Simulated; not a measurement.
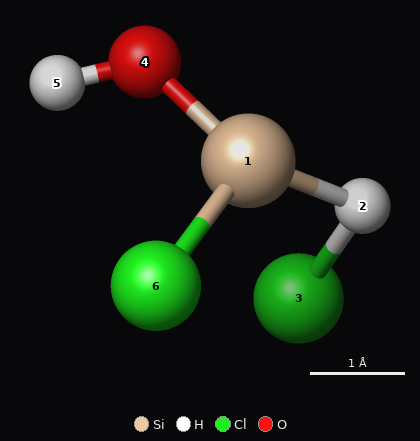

Fig. 1: The starting structure (ball-and-stick view, seen at an oblique angle; atoms are numbered from 1 in the order of the input).

## Molecular dynamics, with input and output: SiH2Cl2O (part 1 of 3)

The run: molecular dynamics of SiH2Cl2O. Method and program: RKS PBE0-D4/def2-SVP.

It belongs to a series of runs on one base structure; here: dynamics from the highest image of the converged band. Figures and captions count atoms from 1; the log counts them from 0 in places.

## Input file
```yaml
crystal:
  periodic: [false, false, false]
  atoms:
    - { symbol: Si, position_ang: [-0.467819, -0.054663, 0.518899] }
    - { symbol: H, position_ang: [0.897019, 0.005642, 1.382961] }
    - { symbol: Cl, position_ang: [2.067068, 0.048033, 0.270181] }
    - { symbol: O, position_ang: [-0.99998, 1.273945, -0.283416] }
    - { symbol: H, position_ang: [-1.19809, 1.208539, -1.225946] }
    - { symbol: Cl, position_ang: [-0.914699, -1.708596, -0.64278] }
basis:
  gaussian: { orbitals: def2-SVP }
hamiltonian:
  xc: pbe0
  dispersion: d4
md:
  timestep: 0.5
  n_steps: 200
  ensemble: nve
  temperature: 100.0
  initial_velocities: maxwell_boltzmann
  seed: 5537
```

Hardware: 1 thread of Arm Neoverse V1, 24 GiB of memory available, shared host.

Run as:
```bash
dft run input.yaml --threads 1 --pin off --max-ram 2048MiB --backend cpu --events-out ev --progress --plain --runs-dir out
```

## The program's output
```
Engine: dft, aarch64-unknown-linux-gnu
Functional definition: PBE0
  parameter a = 0.25
  parameter kappa = 0.804
  parameter beta = 0.06672455060314922
  exchange = (1 - a)*pbe_x(kappa = kappa, mu = beta*pi^2/3) + a*exact_x
  correlation = pbe_c(beta = beta)
768 factors; integrals over basis functions are off by at most 3.0e-4 eV
mean field evaluation 1: about -34974.0471 eV, gradient 4.6e1 eV
mean field evaluation 2: about -34964.4456 eV, gradient 8.3e1 eV
mean field evaluation 4: about -34977.8747 eV, gradient 3.8e0 eV
mean field evaluation 8: about -34977.9193 eV, gradient 5.9e-2 eV
mean field -34977.91932537 eV, -1285.4148263220 hartree, gradient 3.3e-5 eV, S^2 0.000000; 0 other end points of the search recorded, 0 dependent functions left out
the calculation of the forces begins
reference -34977.91934604 eV, -1285.4148270816 hartree; 29, 29 occupied and 49, 49 virtual orbitals, 768 factors
md step     0: t =     0.00 fs  T =   100.0 K  F+E_penalty+E_count = -34978.06183040 eV  E_kin = 0.051704 eV  conserved = -34978.01012640 eV  (24 SCF iters)
these checks for a lower state are left out or cut short: starts, cluster_reference, orbital_swaps, neighbouring_geometries, increment
768 factors; integrals over basis functions are off by at most 3.0e-4 eV
mean field evaluation 16: about -34977.9181 eV, gradient 4.6e-1 eV
mean field -34977.91871456 eV, -1285.4148038752 hartree, gradient 5.2e-5 eV, S^2 0.000000; 0 other end points of the search recorded, 0 dependent functions left out
the calculation of the forces begins
reference -34977.91873524 eV, -1285.4148046350 hartree; 29, 29 occupied and 49, 49 virtual orbitals, 768 factors
md step     1: t =     0.50 fs  T =    98.9 K  F+E_penalty+E_count = -34978.06127177 eV  E_kin = 0.051155 eV  conserved = -34978.01011656 eV  (27 SCF iters)
[... from here on the SCF iterations and repeated set-up lines of each step are left out, up to the last step ...]
md step     2: t =     1.00 fs  T =    95.9 K  F+E_penalty+E_count = -34978.05970548 eV  E_kin = 0.049607 eV  conserved = -34978.01009805 eV  (24 SCF iters)
md step     3: t =     1.50 fs  T =    91.5 K  F+E_penalty+E_count = -34978.05740600 eV  E_kin = 0.047328 eV  conserved = -34978.01007759 eV  (23 SCF iters)
md step     4: t =     2.00 fs  T =    86.3 K  F+E_penalty+E_count = -34978.05468354 eV  E_kin = 0.044622 eV  conserved = -34978.01006131 eV  (24 SCF iters)
md step     5: t =     2.50 fs  T =    80.7 K  F+E_penalty+E_count = -34978.05178715 eV  E_kin = 0.041735 eV  conserved = -34978.01005251 eV  (23 SCF iters)
md step     6: t =     3.00 fs  T =    75.1 K  F+E_penalty+E_count = -34978.04885817 eV  E_kin = 0.038809 eV  conserved = -34978.01004927 eV  (23 SCF iters)
md step     7: t =     3.50 fs  T =    69.5 K  F+E_penalty+E_count = -34978.04595691 eV  E_kin = 0.035910 eV  conserved = -34978.01004672 eV  (24 SCF iters)
md step     8: t =     4.00 fs  T =    64.0 K  F+E_penalty+E_count = -34978.04313503 eV  E_kin = 0.033095 eV  conserved = -34978.01004027 eV  (23 SCF iters)
md step     9: t =     4.50 fs  T =    58.9 K  F+E_penalty+E_count = -34978.04050431 eV  E_kin = 0.030476 eV  conserved = -34978.01002847 eV  (23 SCF iters)
md step    10: t =     5.00 fs  T =    54.6 K  F+E_penalty+E_count = -34978.03825769 eV  E_kin = 0.028244 eV  conserved = -34978.01001385 eV  (23 SCF iters)
md step    11: t =     5.50 fs  T =    51.5 K  F+E_penalty+E_count = -34978.03662919 eV  E_kin = 0.026628 eV  conserved = -34978.01000159 eV  (24 SCF iters)
md step    12: t =     6.00 fs  T =    49.9 K  F+E_penalty+E_count = -34978.03581330 eV  E_kin = 0.025816 eV  conserved = -34978.00999692 eV  (22 SCF iters)
md step    13: t =     6.50 fs  T =    50.1 K  F+E_penalty+E_count = -34978.03588336 eV  E_kin = 0.025881 eV  conserved = -34978.01000264 eV  (22 SCF iters)
md step    14: t =     7.00 fs  T =    51.7 K  F+E_penalty+E_count = -34978.03674777 eV  E_kin = 0.026730 eV  conserved = -34978.01001782 eV  (22 SCF iters)
md step    15: t =     7.50 fs  T =    54.4 K  F+E_penalty+E_count = -34978.03816549 eV  E_kin = 0.028128 eV  conserved = -34978.01003792 eV  (23 SCF iters)
md step    16: t =     8.00 fs  T =    57.6 K  F+E_penalty+E_count = -34978.03981804 eV  E_kin = 0.029762 eV  conserved = -34978.01005653 eV  (23 SCF iters)
md step    17: t =     8.50 fs  T =    60.6 K  F+E_penalty+E_count = -34978.04141029 eV  E_kin = 0.031342 eV  conserved = -34978.01006806 eV  (22 SCF iters)
md step    18: t =     9.00 fs  T =    63.2 K  F+E_penalty+E_count = -34978.04275774 eV  E_kin = 0.032687 eV  conserved = -34978.01007050 eV  (22 SCF iters)
md step    19: t =     9.50 fs  T =    65.3 K  F+E_penalty+E_count = -34978.04381941 eV  E_kin = 0.033754 eV  conserved = -34978.01006586 eV  (24 SCF iters)
md step    20: t =    10.00 fs  T =    66.9 K  F+E_penalty+E_count = -34978.04466327 eV  E_kin = 0.034604 eV  conserved = -34978.01005967 eV  (26 SCF iters)
md step    21: t =    10.50 fs  T =    68.3 K  F+E_penalty+E_count = -34978.04538296 eV  E_kin = 0.035326 eV  conserved = -34978.01005699 eV  (23 SCF iters)
md step    22: t =    11.00 fs  T =    69.6 K  F+E_penalty+E_count = -34978.04601972 eV  E_kin = 0.035960 eV  conserved = -34978.01005952 eV  (23 SCF iters)
md step    23: t =    11.50 fs  T =    70.5 K  F+E_penalty+E_count = -34978.04653788 eV  E_kin = 0.036474 eV  conserved = -34978.01006382 eV  (22 SCF iters)
md step    24: t =    12.00 fs  T =    71.2 K  F+E_penalty+E_count = -34978.04687348 eV  E_kin = 0.036809 eV  conserved = -34978.01006460 eV  (24 SCF iters)
md step    25: t =    12.50 fs  T =    71.5 K  F+E_penalty+E_count = -34978.04702148 eV  E_kin = 0.036965 eV  conserved = -34978.01005696 eV  (23 SCF iters)
md step    26: t =    13.00 fs  T =    71.7 K  F+E_penalty+E_count = -34978.04711050 eV  E_kin = 0.037071 eV  conserved = -34978.01003962 eV  (23 SCF iters)
md step    27: t =    13.50 fs  T =    72.3 K  F+E_penalty+E_count = -34978.04741822 eV  E_kin = 0.037402 eV  conserved = -34978.01001647 eV  (23 SCF iters)
md step    28: t =    14.00 fs  T =    74.1 K  F+E_penalty+E_count = -34978.04831400 eV  E_kin = 0.038320 eV  conserved = -34978.00999411 eV  (23 SCF iters)
md step    29: t =    14.50 fs  T =    77.7 K  F+E_penalty+E_count = -34978.05015714 eV  E_kin = 0.040178 eV  conserved = -34978.00997915 eV  (24 SCF iters)
md step    30: t =    15.00 fs  T =    83.6 K  F+E_penalty+E_count = -34978.05319445 eV  E_kin = 0.043219 eV  conserved = -34978.00997550 eV  (25 SCF iters)
md step    31: t =    15.50 fs  T =    91.9 K  F+E_penalty+E_count = -34978.05749926 eV  E_kin = 0.047516 eV  conserved = -34978.00998308 eV  (26 SCF iters)
md step    32: t =    16.00 fs  T =   102.5 K  F+E_penalty+E_count = -34978.06297329 eV  E_kin = 0.052976 eV  conserved = -34978.00999766 eV  (25 SCF iters)
md step    33: t =    16.50 fs  T =   114.9 K  F+E_penalty+E_count = -34978.06940907 eV  E_kin = 0.059395 eV  conserved = -34978.01001358 eV  (25 SCF iters)
md step    34: t =    17.00 fs  T =   128.7 K  F+E_penalty+E_count = -34978.07658007 eV  E_kin = 0.066555 eV  conserved = -34978.01002548 eV  (26 SCF iters)
md step    35: t =    17.50 fs  T =   143.7 K  F+E_penalty+E_count = -34978.08431964 eV  E_kin = 0.074287 eV  conserved = -34978.01003214 eV  (26 SCF iters)
md step    36: t =    18.00 fs  T =   159.6 K  F+E_penalty+E_count = -34978.09254516 eV  E_kin = 0.082509 eV  conserved = -34978.01003581 eV  (25 SCF iters)
md step    37: t =    18.50 fs  T =   176.3 K  F+E_penalty+E_count = -34978.10122097 eV  E_kin = 0.091179 eV  conserved = -34978.01004187 eV  (24 SCF iters)
md step    38: t =    19.00 fs  T =   193.8 K  F+E_penalty+E_count = -34978.11027916 eV  E_kin = 0.100225 eV  conserved = -34978.01005428 eV  (25 SCF iters)
md step    39: t =    19.50 fs  T =   211.7 K  F+E_penalty+E_count = -34978.11955499 eV  E_kin = 0.109482 eV  conserved = -34978.01007343 eV  (24 SCF iters)
md step    40: t =    20.00 fs  T =   229.6 K  F+E_penalty+E_count = -34978.12878206 eV  E_kin = 0.118687 eV  conserved = -34978.01009475 eV  (24 SCF iters)
md step    41: t =    20.50 fs  T =   246.7 K  F+E_penalty+E_count = -34978.13766358 eV  E_kin = 0.127553 eV  conserved = -34978.01011065 eV  (24 SCF iters)
md step    42: t =    21.00 fs  T =   262.8 K  F+E_penalty+E_count = -34978.14598914 eV  E_kin = 0.135875 eV  conserved = -34978.01011388 eV  (25 SCF iters)
md step    43: t =    21.50 fs  T =   277.8 K  F+E_penalty+E_count = -34978.15374197 eV  E_kin = 0.143641 eV  conserved = -34978.01010126 eV  (24 SCF iters)
md step    44: t =    22.00 fs  T =   292.2 K  F+E_penalty+E_count = -34978.16114421 eV  E_kin = 0.151069 eV  conserved = -34978.01007484 eV  (24 SCF iters)
md step    45: t =    22.50 fs  T =   306.7 K  F+E_penalty+E_count = -34978.16861951 eV  E_kin = 0.158578 eV  conserved = -34978.01004153 eV  (24 SCF iters)
md step    46: t =    23.00 fs  T =   322.4 K  F+E_penalty+E_count = -34978.17668141 eV  E_kin = 0.166670 eV  conserved = -34978.01001177 eV  (24 SCF iters)
md step    47: t =    23.50 fs  T =   340.0 K  F+E_penalty+E_count = -34978.18577722 eV  E_kin = 0.175782 eV  conserved = -34978.00999557 eV  (24 SCF iters)
md step    48: t =    24.00 fs  T =   360.0 K  F+E_penalty+E_count = -34978.19613921 eV  E_kin = 0.186140 eV  conserved = -34978.00999888 eV  (24 SCF iters)
md step    49: t =    24.50 fs  T =   382.3 K  F+E_penalty+E_count = -34978.20770104 eV  E_kin = 0.197681 eV  conserved = -34978.01002003 eV  (25 SCF iters)
md step    50: t =    25.00 fs  T =   406.3 K  F+E_penalty+E_count = -34978.22012011 eV  E_kin = 0.210068 eV  conserved = -34978.01005187 eV  (25 SCF iters)
md step    51: t =    25.50 fs  T =   430.9 K  F+E_penalty+E_count = -34978.23288383 eV  E_kin = 0.222798 eV  conserved = -34978.01008598 eV  (25 SCF iters, 3 dispersion substeps)
md step    52: t =    26.00 fs  T =   455.2 K  F+E_penalty+E_count = -34978.24544893 eV  E_kin = 0.235334 eV  conserved = -34978.01011508 eV  (25 SCF iters, 3 dispersion substeps)
md step    53: t =    26.50 fs  T =   478.2 K  F+E_penalty+E_count = -34978.25736999 eV  E_kin = 0.247237 eV  conserved = -34978.01013304 eV  (25 SCF iters, 3 dispersion substeps)
md step    54: t =    27.00 fs  T =   499.5 K  F+E_penalty+E_count = -34978.26838648 eV  E_kin = 0.258249 eV  conserved = -34978.01013781 eV  (25 SCF iters, 3 dispersion substeps)
md step    55: t =    27.50 fs  T =   519.0 K  F+E_penalty+E_count = -34978.27844926 eV  E_kin = 0.268318 eV  conserved = -34978.01013088 eV  (24 SCF iters, 3 dispersion substeps)
md step    56: t =    28.00 fs  T =   536.9 K  F+E_penalty+E_count = -34978.28769718 eV  E_kin = 0.277582 eV  conserved = -34978.01011483 eV  (25 SCF iters, 3 dispersion substeps)
md step    57: t =    28.50 fs  T =   553.8 K  F+E_penalty+E_count = -34978.29641686 eV  E_kin = 0.286325 eV  conserved = -34978.01009139 eV  (25 SCF iters, 3 dispersion substeps)
md step    58: t =    29.00 fs  T =   570.5 K  F+E_penalty+E_count = -34978.30501134 eV  E_kin = 0.294949 eV  conserved = -34978.01006238 eV  (25 SCF iters, 3 dispersion substeps)
md step    59: t =    29.50 fs  T =   587.8 K  F+E_penalty+E_count = -34978.31397202 eV  E_kin = 0.303942 eV  conserved = -34978.01003039 eV  (25 SCF iters, 3 dispersion substeps)
md step    60: t =    30.00 fs  T =   607.0 K  F+E_penalty+E_count = -34978.32383210 eV  E_kin = 0.313831 eV  conserved = -34978.01000094 eV  (25 SCF iters, 3 dispersion substeps)
md step    61: t =    30.50 fs  T =   628.8 K  F+E_penalty+E_count = -34978.33507735 eV  E_kin = 0.325095 eV  conserved = -34978.00998218 eV  (24 SCF iters, 3 dispersion substeps)
md step    62: t =    31.00 fs  T =   653.8 K  F+E_penalty+E_count = -34978.34801813 eV  E_kin = 0.338036 eV  conserved = -34978.00998254 eV  (24 SCF iters, 3 dispersion substeps)
md step    63: t =    31.50 fs  T =   682.1 K  F+E_penalty+E_count = -34978.36265792 eV  E_kin = 0.352650 eV  conserved = -34978.01000759 eV  (25 SCF iters, 3 dispersion substeps)
md step    64: t =    32.00 fs  T =   712.8 K  F+E_penalty+E_count = -34978.37861035 eV  E_kin = 0.368554 eV  conserved = -34978.01005590 eV  (24 SCF iters, 3 dispersion substeps)
md step    65: t =    32.50 fs  T =   744.6 K  F+E_penalty+E_count = -34978.39511965 eV  E_kin = 0.385002 eV  conserved = -34978.01011810 eV  (24 SCF iters, 3 dispersion substeps)
md step    66: t =    33.00 fs  T =   775.6 K  F+E_penalty+E_count = -34978.41120929 eV  E_kin = 0.401032 eV  conserved = -34978.01017734 eV  (24 SCF iters, 3 dispersion substeps)
md step    67: t =    33.50 fs  T =   804.1 K  F+E_penalty+E_count = -34978.42594532 eV  E_kin = 0.415732 eV  conserved = -34978.01021345 eV  (24 SCF iters, 3 dispersion substeps)
md step    68: t =    34.00 fs  T =   828.8 K  F+E_penalty+E_count = -34978.43874620 eV  E_kin = 0.428536 eV  conserved = -34978.01021054 eV  (24 SCF iters, 3 dispersion substeps)
md step    69: t =    34.50 fs  T =   850.0 K  F+E_penalty+E_count = -34978.44962411 eV  E_kin = 0.439459 eV  conserved = -34978.01016516 eV  (24 SCF iters, 3 dispersion substeps)
md step    70: t =    35.00 fs  T =   868.7 K  F+E_penalty+E_count = -34978.45923297 eV  E_kin = 0.449141 eV  conserved = -34978.01009170 eV  (24 SCF iters, 3 dispersion substeps)
md step    71: t =    35.50 fs  T =   887.0 K  F+E_penalty+E_count = -34978.46865028 eV  E_kin = 0.458631 eV  conserved = -34978.01001947 eV  (24 SCF iters, 3 dispersion substeps)
md step    72: t =    36.00 fs  T =   907.0 K  F+E_penalty+E_count = -34978.47893776 eV  E_kin = 0.468957 eV  conserved = -34978.00998112 eV  (24 SCF iters, 3 dispersion substeps)
md step    73: t =    36.50 fs  T =   929.6 K  F+E_penalty+E_count = -34978.49065712 eV  E_kin = 0.480660 eV  conserved = -34978.00999699 eV  (24 SCF iters, 3 dispersion substeps)
md step    74: t =    37.00 fs  T =   954.5 K  F+E_penalty+E_count = -34978.50357295 eV  E_kin = 0.493509 eV  conserved = -34978.01006424 eV  (24 SCF iters, 3 dispersion substeps)
md step    75: t =    37.50 fs  T =   979.7 K  F+E_penalty+E_count = -34978.51670133 eV  E_kin = 0.506543 eV  conserved = -34978.01015786 eV  (24 SCF iters, 3 dispersion substeps)
md step    76: t =    38.00 fs  T =  1002.7 K  F+E_penalty+E_count = -34978.52868605 eV  E_kin = 0.518443 eV  conserved = -34978.01024355 eV  (24 SCF iters, 3 dispersion substeps)
md step    77: t =    38.50 fs  T =  1021.2 K  F+E_penalty+E_count = -34978.53831710 eV  E_kin = 0.528024 eV  conserved = -34978.01029283 eV  (24 SCF iters, 3 dispersion substeps)
md step    78: t =    39.00 fs  T =  1034.1 K  F+E_penalty+E_count = -34978.54495871 eV  E_kin = 0.534665 eV  conserved = -34978.01029380 eV  (24 SCF iters, 3 dispersion substeps)
md step    79: t =    39.50 fs  T =  1041.5 K  F+E_penalty+E_count = -34978.54872792 eV  E_kin = 0.538476 eV  conserved = -34978.01025227 eV  (24 SCF iters, 3 dispersion substeps)
md step    80: t =    40.00 fs  T =  1044.8 K  F+E_penalty+E_count = -34978.55040073 eV  E_kin = 0.540215 eV  conserved = -34978.01018612 eV  (24 SCF iters, 3 dispersion substeps)
md step    81: t =    40.50 fs  T =  1046.4 K  F+E_penalty+E_count = -34978.55113031 eV  E_kin = 0.541013 eV  conserved = -34978.01011688 eV  (24 SCF iters, 3 dispersion substeps)
md step    82: t =    41.00 fs  T =  1048.4 K  F+E_penalty+E_count = -34978.55210438 eV  E_kin = 0.542042 eV  conserved = -34978.01006253 eV  (24 SCF iters, 3 dispersion substeps)
md step    83: t =    41.50 fs  T =  1052.6 K  F+E_penalty+E_count = -34978.55425286 eV  E_kin = 0.544219 eV  conserved = -34978.01003408 eV  (24 SCF iters, 3 dispersion substeps)
md step    84: t =    42.00 fs  T =  1059.9 K  F+E_penalty+E_count = -34978.55806757 eV  E_kin = 0.548033 eV  conserved = -34978.01003455 eV  (25 SCF iters, 3 dispersion substeps)
md step    85: t =    42.50 fs  T =  1070.5 K  F+E_penalty+E_count = -34978.56354888 eV  E_kin = 0.553488 eV  conserved = -34978.01006048 eV  (24 SCF iters, 3 dispersion substeps)
md step    86: t =    43.00 fs  T =  1083.4 K  F+E_penalty+E_count = -34978.57025749 eV  E_kin = 0.560153 eV  conserved = -34978.01010452 eV  (24 SCF iters, 3 dispersion substeps)
md step    87: t =    43.50 fs  T =  1097.2 K  F+E_penalty+E_count = -34978.57743341 eV  E_kin = 0.567276 eV  conserved = -34978.01015696 eV  (24 SCF iters, 3 dispersion substeps)
md step    88: t =    44.00 fs  T =  1110.1 K  F+E_penalty+E_count = -34978.58415184 eV  E_kin = 0.573945 eV  conserved = -34978.01020728 eV  (24 SCF iters, 3 dispersion substeps)
md step    89: t =    44.50 fs  T =  1120.3 K  F+E_penalty+E_count = -34978.58949764 eV  E_kin = 0.579254 eV  conserved = -34978.01024411 eV  (24 SCF iters, 3 dispersion substeps)
md step    90: t =    45.00 fs  T =  1126.6 K  F+E_penalty+E_count = -34978.59275518 eV  E_kin = 0.582500 eV  conserved = -34978.01025560 eV  (24 SCF iters, 3 dispersion substeps)
md step    91: t =    45.50 fs  T =  1128.3 K  F+E_penalty+E_count = -34978.59359801 eV  E_kin = 0.583365 eV  conserved = -34978.01023341 eV  (24 SCF iters, 3 dispersion substeps)
```

Cost: the PBE0-D4/def2-SVP dynamics run behind this (6 atoms in its input) took 8.1 min of wall time on one thread of Arm Neoverse V1. The machine was shared, and the program was a development build.
